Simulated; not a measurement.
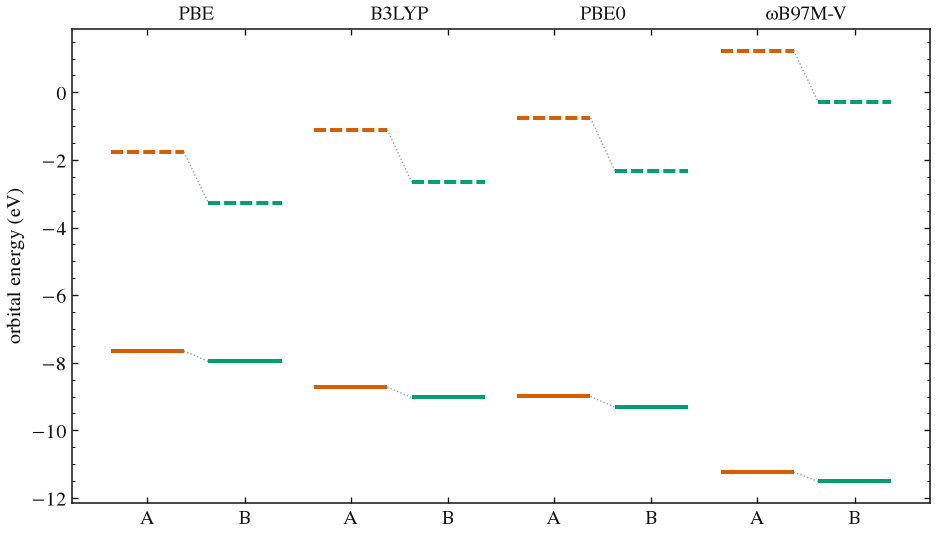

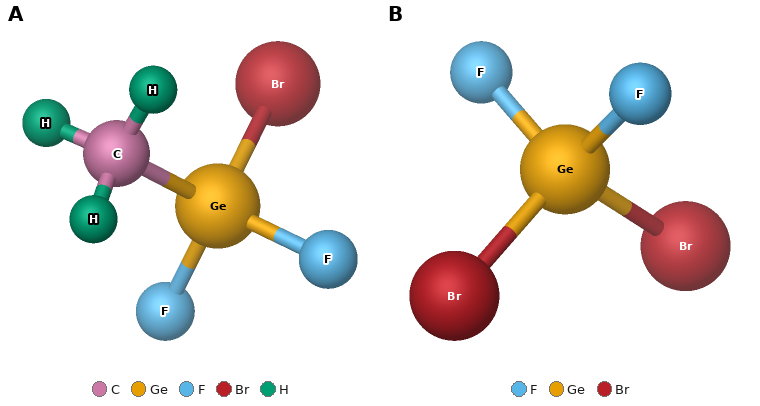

One change: A, CH₃BrF₂Ge (SMILES [CH3][Ge]([F])([F])[Br]), becomes B, GeBr₂F₂ (SMILES [F][Ge]([F])([Br])[Br]). CH₃ on Ge is replaced by Br. HOMO (solid) and LUMO (dashed) computed in def2-TZVPP at PBE0-D4/def2-TZVP geometries, both minima by their frequencies, gas phase. Empty levels above zero depend strongly on the basis.

Q: What does the change do to HOMO and LUMO?

A: PBE: the HOMO falls by 0.31 eV, the LUMO falls by 1.50 eV, and the separation goes from 5.89 to 4.70 eV. B3LYP: the HOMO falls by 0.31 eV, the LUMO falls by 1.54 eV, and the separation goes from 7.61 to 6.38 eV. PBE0: the HOMO falls by 0.31 eV, the LUMO falls by 1.56 eV, and the separation goes from 8.24 to 6.99 eV. ωB97M-V: the HOMO falls by 0.28 eV, the LUMO falls by 1.51 eV, and the separation goes from 12.47 to 11.23 eV.

Q: Do the functionals agree on the effect?

A: They agree on the direction for both levels; the HOMO shift lies between −0.31 and −0.28 eV and the LUMO shift between −1.56 and −1.50 eV, while the separations themselves differ by up to 6.6 eV between functionals.
